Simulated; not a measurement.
Molecular dynamics, with input and output: C8H10 (part 2 of 2)

Continued. System: C8H10, SMILES C=CC1=C(C=C)CC1. Method: RKS revPBE-d3bjatm/6-31G*. The geometry comes from this level: PBE0-D4/def2-TZVP.

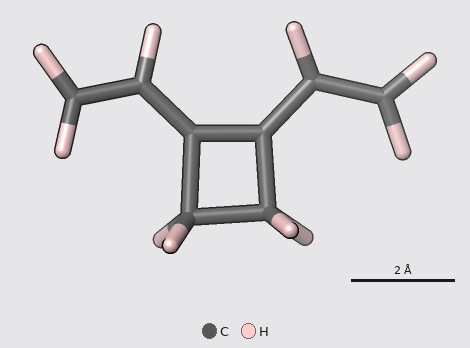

Figure 1. The geometry at step 15 of the log (stick view, seen on its broad side).

**Trajectory as extended XYZ, continued**
```
18
Properties=species:S:1:pos:R:3:forces:R:3 step=9 time_fs=4.5 energy=-8454.92086 temperature=378.0
C     2.1292   -1.4780   -1.6727    0.8917   0.4374  -2.7339
C     1.3693   -1.2835   -0.6292   -0.2602  -1.9811   3.4270
C     0.4514   -0.2538   -0.4486   -0.1410   1.9668  -2.0898
C    -0.3882    0.1631    0.5198   -1.3711   1.0134  -0.0037
C    -0.7743   -0.3483    1.7868    0.6907  -0.1318   2.4660
C    -1.6621    0.3051    2.6258   -0.2825  -0.5657  -0.3779
C    -0.9066    1.3476   -0.2956   -0.5519   2.3758   1.6817
C     0.0285    0.9287   -1.4506   -0.0776  -1.6673   0.7580
H     1.9546   -0.7556   -2.5141    0.8054  -0.8738   0.1760
H     2.8013   -2.3352   -1.6550    0.2809   0.1343  -0.6827
H     1.4966   -2.0361    0.2044   -0.2964   0.6990  -0.3538
H    -0.0771   -1.1801    2.1841   -1.3797   0.8212  -0.4098
H    -2.2521    1.1776    2.2975    0.3457  -0.1047  -0.3457
H    -2.0305   -0.0268    3.6182    0.7070  -0.2708  -0.3365
H    -2.0278    1.4635   -0.3548    0.6527  -0.4838  -0.6135
H    -0.5994    2.3999    0.1119   -0.2196  -1.4521  -0.2484
H     0.7745    1.6638   -1.7451    0.4620   0.2351   0.0319
H    -0.4660    0.5582   -2.3493   -0.2562  -0.1521  -0.3450
18
Properties=species:S:1:pos:R:3:forces:R:3 step=10 time_fs=5.0 energy=-8454.89462 temperature=412.0
C     2.1309   -1.4748   -1.6761    0.7934   0.1710  -2.1958
C     1.3679   -1.2839   -0.6296    0.0105  -2.0410   3.0983
C     0.4551   -0.2568   -0.4478   -0.4256   2.2374  -1.9940
C    -0.3859    0.1619    0.5238   -1.3074   1.0066  -0.2185
C    -0.7752   -0.3543    1.7877    0.4673   0.2326   2.4974
C    -1.6626    0.3092    2.6282   -0.3963  -0.5395  -0.4234
C    -0.9046    1.3478   -0.2938   -0.8093   2.2392   1.6992
C     0.0247    0.9296   -1.4539    0.0699  -1.5421   0.3943
H     1.9481   -0.7611   -2.5034    0.7965  -0.6102  -0.1869
H     2.8018   -2.3343   -1.6496    0.2701   0.1748  -0.7301
H     1.4995   -2.0344    0.1955   -0.2957   0.5826  -0.1914
H    -0.0773   -1.1714    2.1825   -1.2606   0.6032  -0.3036
H    -2.2581    1.1853    2.2900    0.5015  -0.3206  -0.2544
H    -2.0431   -0.0206    3.6244    0.7905  -0.2151  -0.5110
H    -2.0365    1.4754   -0.3358    0.9219  -0.5397  -0.6496
H    -0.5899    2.3911    0.1076   -0.1840  -1.2939  -0.1717
H     0.7758    1.6827   -1.7533    0.0737  -0.1785   0.1327
H    -0.4815    0.5470   -2.3577   -0.0166   0.0333   0.0086
18
Properties=species:S:1:pos:R:3:forces:R:3 step=11 time_fs=5.5 energy=-8454.85184 temperature=388.5
C     2.1328   -1.4722   -1.6802    0.6374  -0.1305  -1.4772
C     1.3659   -1.2843   -0.6287    0.3429  -2.0597   2.5928
C     0.4586   -0.2591   -0.4479   -0.7289   2.4857  -1.8417
C    -0.3839    0.1607    0.5280   -1.2247   0.9821  -0.4483
C    -0.7758   -0.3604    1.7891    0.1809   0.6632   2.4792
C    -1.6634    0.3136    2.6312   -0.4508  -0.5396  -0.5116
C    -0.9025    1.3484   -0.2916   -1.0552   2.0259   1.6878
C     0.0209    0.9302   -1.4571    0.1692  -1.4346   0.0578
H     1.9436   -0.7690   -2.4924    0.7565  -0.2725  -0.6260
H     2.8017   -2.3329   -1.6440    0.2809   0.1850  -0.7769
H     1.5017   -2.0321    0.1854   -0.2881   0.4234   0.0273
H    -0.0808   -1.1625    2.1802   -1.0801   0.3291  -0.1668
H    -2.2622    1.1934    2.2825    0.6292  -0.5063  -0.1623
H    -2.0530   -0.0147    3.6300    0.8464  -0.1669  -0.6407
H    -2.0443    1.4874   -0.3178    1.1569  -0.5914  -0.6865
H    -0.5800    2.3786    0.1037   -0.1300  -1.0565  -0.0724
H     0.7763    1.7013   -1.7610   -0.2566  -0.5481   0.2179
H    -0.4970    0.5367   -2.3670    0.2139   0.2118   0.3476
18
Properties=species:S:1:pos:R:3:forces:R:3 step=12 time_fs=6.0 energy=-8454.78750 temperature=379.3
C     2.1346   -1.4698   -1.6844    0.4876  -0.4657  -0.6946
C     1.3639   -1.2850   -0.6268    0.6818  -1.9976   1.9423
C     0.4620   -0.2610   -0.4487   -1.0295   2.7134  -1.6651
C    -0.3824    0.1596    0.5320   -1.1384   0.9396  -0.6540
C    -0.7764   -0.3662    1.7913   -0.1493   1.1374   2.4035
C    -1.6648    0.3180    2.6345   -0.4487  -0.5757  -0.6149
C    -0.9005    1.3494   -0.2893   -1.2556   1.7240   1.6444
C     0.0175    0.9309   -1.4599    0.1927  -1.3707  -0.2487
H     1.9407   -0.7783   -2.4833    0.6919   0.0972  -1.0846
H     2.8028   -2.3313   -1.6391    0.2819   0.1982  -0.8171
H     1.5027   -2.0287    0.1732   -0.2635   0.1903   0.3327
H    -0.0869   -1.1545    2.1778   -0.8521   0.0206  -0.0079
H    -2.2652    1.2004    2.2754    0.7236  -0.6496  -0.0781
H    -2.0604   -0.0094    3.6358    0.8806  -0.1235  -0.7419
H    -2.0496    1.4976   -0.3014    1.3218  -0.6271  -0.7236
H    -0.5700    2.3635    0.0996   -0.0552  -0.7379   0.0540
H     0.7753    1.7188   -1.7682   -0.5124  -0.8545   0.2815
H    -0.5136    0.5277   -2.3768    0.4428   0.3815   0.6722
18
Properties=species:S:1:pos:R:3:forces:R:3 step=13 time_fs=6.5 energy=-8454.70375 temperature=342.5
C     2.1364   -1.4678   -1.6889    0.3486  -0.7997   0.0849
C     1.3618   -1.2862   -0.6243    0.9942  -1.8256   1.1763
C     0.4652   -0.2623   -0.4500   -1.3035   2.8952  -1.4707
C    -0.3807    0.1589    0.5357   -1.0563   0.8746  -0.8183
C    -0.7771   -0.3716    1.7944   -0.4881   1.6272   2.2557
C    -1.6667    0.3219    2.6379   -0.4067  -0.6461  -0.7014
C    -0.8986    1.3504   -0.2868   -1.4067   1.3548   1.5828
C     0.0141    0.9311   -1.4621    0.1951  -1.3083  -0.5124
H     1.9386   -0.7863   -2.4762    0.6187   0.4515  -1.5159
H     2.8050   -2.3297   -1.6353    0.2686   0.2235  -0.8536
H     1.5026   -2.0245    0.1592   -0.2207  -0.1248   0.7226
H    -0.0955   -1.1483    2.1748   -0.5888  -0.3112   0.1692
H    -2.2671    1.2051    2.2699    0.7763  -0.7280  -0.0195
H    -2.0664   -0.0041    3.6413    0.9000  -0.0931  -0.8141
H    -2.0514    1.5041   -0.2862    1.4052  -0.6371  -0.7601
H    -0.5597    2.3465    0.0963    0.0347  -0.3591   0.1959
H     0.7728    1.7355   -1.7750   -0.7174  -1.1212   0.3331
H    -0.5303    0.5195   -2.3850    0.6466   0.5274   0.9457
18
Properties=species:S:1:pos:R:3:forces:R:3 step=14 time_fs=7.0 energy=-8454.61428 temperature=316.4
C     2.1381   -1.4660   -1.6933    0.2189  -1.0804   0.7716
C     1.3598   -1.2881   -0.6215    1.2573  -1.5458   0.3515
C     0.4682   -0.2628   -0.4521   -1.5487   3.0140  -1.2411
C    -0.3791    0.1582    0.5396   -0.9681   0.7986  -0.9820
C    -0.7783   -0.3765    1.7980   -0.8296   2.1359   2.0506
C    -1.6685    0.3254    2.6412   -0.3260  -0.7510  -0.7732
C    -0.8965    1.3513   -0.2843   -1.5500   0.9392   1.5134
C     0.0106    0.9307   -1.4639    0.1971  -1.2414  -0.6853
H     1.9388   -0.7917   -2.4717    0.5466   0.7451  -1.8601
H     2.8082   -2.3276   -1.6337    0.2522   0.2460  -0.8793
H     1.5026   -2.0201    0.1452   -0.1674  -0.4962   1.1612
H    -0.1058   -1.1421    2.1724   -0.2855  -0.6846   0.3641
H    -2.2665    1.2074    2.2659    0.7777  -0.7333   0.0093
H    -2.0705    0.0008    3.6454    0.9003  -0.0760  -0.8441
H    -2.0514    1.5080   -0.2721    1.4506  -0.6299  -0.7934
H    -0.5496    2.3288    0.0945    0.1401   0.0583   0.3433
H     0.7682    1.7494   -1.7811   -0.8573  -1.3263   0.3683
H    -0.5452    0.5126   -2.3900    0.7917   0.6278   1.1252
18
Properties=species:S:1:pos:R:3:forces:R:3 step=15 time_fs=7.5 energy=-8454.53615 temperature=274.7
C     2.1401   -1.4641   -1.6975    0.0647  -1.2262   1.2862
C     1.3582   -1.2899   -0.6191    1.4572  -1.2241  -0.4316
C     0.4709   -0.2627   -0.4547   -1.7667   3.0943  -1.0016
C    -0.3778    0.1575    0.5435   -0.8734   0.7128  -1.1428
C    -0.7798   -0.3809    1.8018   -1.1746   2.6507   1.8274
C    -1.6705    0.3288    2.6443   -0.2116  -0.8887  -0.8396
C    -0.8946    1.3526   -0.2815   -1.6835   0.4508   1.3906
C     0.0070    0.9296   -1.4658    0.1845  -1.1856  -0.7389
H     1.9425   -0.7946   -2.4715    0.4898   0.9349  -2.0581
H     2.8105   -2.3242   -1.6347    0.2710   0.2184  -0.8885
H     1.5004   -2.0163    0.1332   -0.1044  -0.8667   1.5746
H    -0.1169   -1.1355    2.1726    0.0430  -1.0796   0.5594
H    -2.2642    1.2074    2.2608    0.7391  -0.6904   0.0311
H    -2.0721    0.0043    3.6491    0.8829  -0.0539  -0.8570
H    -2.0496    1.5111   -0.2608    1.4571  -0.6121  -0.8132
H    -0.5395    2.3104    0.0929    0.2730   0.5338   0.5132
H     0.7614    1.7593   -1.7856   -0.9269  -1.4573   0.3756
H    -0.5577    0.5064   -2.3913    0.8790   0.6888   1.2133
18
Properties=species:S:1:pos:R:3:forces:R:3 step=16 time_fs=8.0 energy=-8454.48834 temperature=256.2
C     2.1423   -1.4624   -1.7014   -0.1310  -1.2350   1.6381
C     1.3569   -1.2920   -0.6167    1.6098  -0.9033  -1.1245
C     0.4732   -0.2618   -0.4572   -1.9246   3.1068  -0.7871
C    -0.3766    0.1569    0.5470   -0.7983   0.6324  -1.2667
C    -0.7818   -0.3846    1.8056   -1.4750   3.1122   1.6098
C    -1.6728    0.3317    2.6473   -0.0653  -1.0368  -0.9324
C    -0.8931    1.3541   -0.2782   -1.7656  -0.0811   1.2059
C     0.0034    0.9278   -1.4679    0.1518  -1.1473  -0.6894
H     1.9473   -0.7961   -2.4756    0.4533   1.0165  -2.1089
H     2.8115   -2.3203   -1.6388    0.3212   0.1465  -0.8813
H     1.4967   -2.0145    0.1242   -0.0452  -1.1789   1.9068
H    -0.1283   -1.1300    2.1749    0.3510  -1.4424   0.7332
H    -2.2612    1.2049    2.2551    0.6692  -0.6032   0.0423
H    -2.0719    0.0070    3.6509    0.8416  -0.0423  -0.8209
H    -2.0449    1.5129   -0.2536    1.3948  -0.5792  -0.8122
H    -0.5292    2.2931    0.0906    0.4219   1.0292   0.6950
H     0.7521    1.7648   -1.7880   -0.9247  -1.5109   0.3537
H    -0.5670    0.5007   -2.3905    0.9152   0.7169   1.2386
18
Properties=species:S:1:pos:R:3:forces:R:3 step=17 time_fs=8.5 energy=-8454.48859 temperature=240.9
C     2.1444   -1.4606   -1.7051   -0.3092  -1.1717   1.8160
C     1.3563   -1.2943   -0.6144    1.7249  -0.6427  -1.6596
C     0.4752   -0.2601   -0.4599   -2.0286   3.0534  -0.5873
C    -0.3753    0.1567    0.5503   -0.7391   0.5452  -1.3565
C    -0.7842   -0.3872    1.8096   -1.6471   3.4268   1.4302
C    -1.6752    0.3342    2.6503    0.1285  -1.1872  -1.0699
C    -0.8918    1.3558   -0.2747   -1.7833  -0.5598   1.0040
C    -0.0001    0.9258   -1.4703    0.1156  -1.1230  -0.5595
H     1.9512   -0.7967   -2.4844    0.4407   0.9788  -2.0044
H     2.8133   -2.3176   -1.6457    0.3432   0.1049  -0.8635
H     1.4926   -2.0150    0.1200   -0.0026  -1.3681   2.0969
H    -0.1383   -1.1279    2.1793    0.5557  -1.6781   0.8426
H    -2.2569    1.2006    2.2501    0.5648  -0.4656   0.0328
H    -2.0694    0.0094    3.6503    0.7664  -0.0557  -0.7048
H    -2.0379    1.5135   -0.2503    1.2815  -0.5310  -0.7898
H    -0.5179    2.2782    0.0898    0.5515   1.4596   0.8490
H     0.7417    1.7664   -1.7886   -0.8713  -1.5010   0.3099
H    -0.5734    0.4969   -2.3883    0.9085   0.7152   1.2141
18
Properties=species:S:1:pos:R:3:forces:R:3 step=18 time_fs=9.0 energy=-8454.55084 temperature=264.1
C     2.1467   -1.4590   -1.7086   -0.4656  -1.0201   1.7975
C     1.3562   -1.2964   -0.6124    1.8247  -0.5648  -1.9285
C     0.4768   -0.2581   -0.4626   -2.0841   2.9590  -0.4055
C    -0.3736    0.1571    0.5533   -0.6970   0.4451  -1.4077
C    -0.7866   -0.3886    1.8141   -1.6649   3.5552   1.3134
C    -1.6778    0.3365    2.6536    0.3714  -1.3167  -1.2830
C    -0.8909    1.3573   -0.2708   -1.6699  -0.8954   0.8288
C    -0.0031    0.9241   -1.4727    0.0608  -1.1132  -0.3558
H     1.9545   -0.7954   -2.4977    0.4610   0.8010  -1.7221
H     2.8166   -2.3159   -1.6539    0.3299   0.1031  -0.8419
H     1.4880   -2.0195    0.1218    0.0062  -1.3330   2.0444
H    -0.1467   -1.1303    2.1859    0.6205  -1.7423   0.8647
H    -2.2509    1.1957    2.2446    0.4395  -0.3029   0.0181
H    -2.0646    0.0121    3.6472    0.6507  -0.0956  -0.4982
H    -2.0284    1.5126   -0.2495    1.0964  -0.4693  -0.7550
H    -0.5059    2.2674    0.0912    0.6272   1.7406   0.9417
H     0.7307    1.7652   -1.7882   -0.7750  -1.4363   0.2505
H    -0.5781    0.4950   -2.3840    0.8682   0.6856   1.1385
18
Properties=species:S:1:pos:R:3:forces:R:3 step=19 time_fs=9.5 energy=-8454.66777 temperature=331.7
C     2.1488   -1.4578   -1.7120   -0.6225  -0.7359   1.5697
C     1.3569   -1.2984   -0.6110    1.8921  -0.6582  -1.9332
C     0.4781   -0.2554   -0.4652   -2.0892   2.8098  -0.2385
C    -0.3716    0.1579    0.5561   -0.6671   0.3460  -1.4291
C    -0.7891   -0.3890    1.8189   -1.5609   3.5322   1.2396
C    -1.6807    0.3385    2.6565    0.6417  -1.4170  -1.5484
C    -0.8907    1.3587   -0.2667   -1.3799  -1.0647   0.7088
C    -0.0059    0.9221   -1.4752   -0.0289  -1.1325  -0.0642
H     1.9578   -0.7907   -2.5152    0.5105   0.4937  -1.2668
H     2.8215   -2.3129   -1.6638    0.3167   0.0911  -0.8130
H     1.4833   -2.0289    0.1283   -0.0174  -1.0789   1.7632
H    -0.1548   -1.1364    2.1939    0.5799  -1.6747   0.8199
H    -2.2435    1.1909    2.2381    0.3031  -0.1275   0.0011
H    -2.0586    0.0152    3.6421    0.5040  -0.1569  -0.2215
H    -2.0164    1.5094   -0.2497    0.8179  -0.3871  -0.7152
H    -0.4930    2.2614    0.0943    0.6238   1.8321   0.9573
H     0.7170    1.7604   -1.7871   -0.6089  -1.2912   0.1684
H    -0.5813    0.4947   -2.3772    0.7850   0.6199   1.0019
18
Properties=species:S:1:pos:R:3:forces:R:3 step=20 time_fs=10.0 energy=-8454.80419 temperature=382.5
C     2.1504   -1.4566   -1.7154   -0.7588  -0.3868   1.2060
C     1.3584   -1.3007   -0.6098    1.8966  -0.7989  -1.8034
C     0.4792   -0.2520   -0.4679   -2.0401   2.5967  -0.0864
C    -0.3694    0.1585    0.5587   -0.6496   0.2594  -1.4260
C    -0.7921   -0.3886    1.8239   -1.3029   3.3130   1.2313
C    -1.6834    0.3400    2.6594    0.8976  -1.4731  -1.8416
C    -0.8906    1.3601   -0.2623   -0.9502  -1.0664   0.6560
C    -0.0089    0.9202   -1.4777   -0.1452  -1.1991   0.2818
H     1.9613   -0.7828   -2.5361    0.5728   0.1107  -0.7011
H     2.8266   -2.3094   -1.6753    0.3001   0.0786  -0.7813
H     1.4770   -2.0417    0.1375   -0.0466  -0.7233   1.3737
H    -0.1621   -1.1473    2.2041    0.4098  -1.4377   0.6873
H    -2.2361    1.1862    2.2314    0.1738   0.0390  -0.0088
H    -2.0514    0.0173    3.6364    0.3412  -0.2285   0.0944
H    -2.0033    1.5045   -0.2503    0.4775  -0.2884  -0.6729
H    -0.4786    2.2597    0.0993    0.5338   1.7379   0.8974
H     0.7016    1.7522   -1.7855   -0.3801  -1.0652   0.0626
H    -0.5833    0.4951   -2.3694    0.6702   0.5320   0.8308
```

The run was set up as follows.

**The input**
```yaml
crystal:
  periodic: [false, false, false]
  atoms:
    - {symbol: C, position_ang: [2.128773, -1.503810, -1.674582]}
    - {symbol: C, position_ang: [1.368695, -1.299499, -0.596071]}
    - {symbol: C, position_ang: [0.435014, -0.216776, -0.473537]}
    - {symbol: C, position_ang: [-0.423950, 0.187029, 0.495734]}
    - {symbol: C, position_ang: [-0.757748, -0.299650, 1.803705]}
    - {symbol: C, position_ang: [-1.659812, 0.277599, 2.601022]}
    - {symbol: C, position_ang: [-0.926473, 1.365702, -0.300461]}
    - {symbol: C, position_ang: [0.059483, 0.902398, -1.412768]}
    - {symbol: H, position_ang: [2.074538, -0.842302, -2.532824]}
    - {symbol: H, position_ang: [2.823246, -2.332714, -1.731725]}
    - {symbol: H, position_ang: [1.446059, -1.980448, 0.248281]}
    - {symbol: H, position_ang: [-0.235048, -1.189846, 2.145674]}
    - {symbol: H, position_ang: [-2.197737, 1.166495, 2.288592]}
    - {symbol: H, position_ang: [-1.886112, -0.118168, 3.583264]}
    - {symbol: H, position_ang: [-1.983386, 1.329882, -0.578731]}
    - {symbol: H, position_ang: [-0.709476, 2.349029, 0.125865]}
    - {symbol: H, position_ang: [0.858928, 1.612005, -1.643283]}
    - {symbol: H, position_ang: [-0.415001, 0.593072, -2.348154]}
basis:
  gaussian: {orbitals: "6-31G*"}
hamiltonian: {xc: {name: revPBE}, dispersion: d3bjatm}
md: {timestep: 0.5 fs, n_steps: 20, ensemble: nvt_langevin, temperature: 700, initial_velocities: maxwell_boltzmann, friction: 0.01, seed: 383}
```

Run as:
```bash
dft run in.yaml --threads 2 --pin off --events-out ev --progress --plain --max-ram 32768MiB --backend cpu
```

**Results in brief**

```csv
quantity,value
outcome,finished
mean temperature over the second half,326 K
trajectory,"20 steps, 10 fs"
ensemble,nvt_langevin
temperature in the input,700 K
time step,0.5 fs
potential energy (last step),−8454.8042 eV
mean-field energy (last step),−8453.6938 eV
dispersion energy (last step),−1.1104 eV
SCF solution under orbital rotations (last step),stable
largest force (length of the vector) (last step),3.767 eV/Å
dipole moment (last step),0.17 D
hardware,"2 CPU threads, shared host"
wall time,59 s (CPU time 1.9 min)
peak memory,0.23 GiB
```

So short a trajectory is not equilibrated. The logged temperature at the start can lie below the typed one, since it is counted over all degrees of freedom. The mean temperature stays far from the 700 K of the thermostat over the second half: the run isn't equilibrated.

Hardware: 2 threads of AMD EPYC 7R13. The machine was shared with other jobs. The program was a development build.
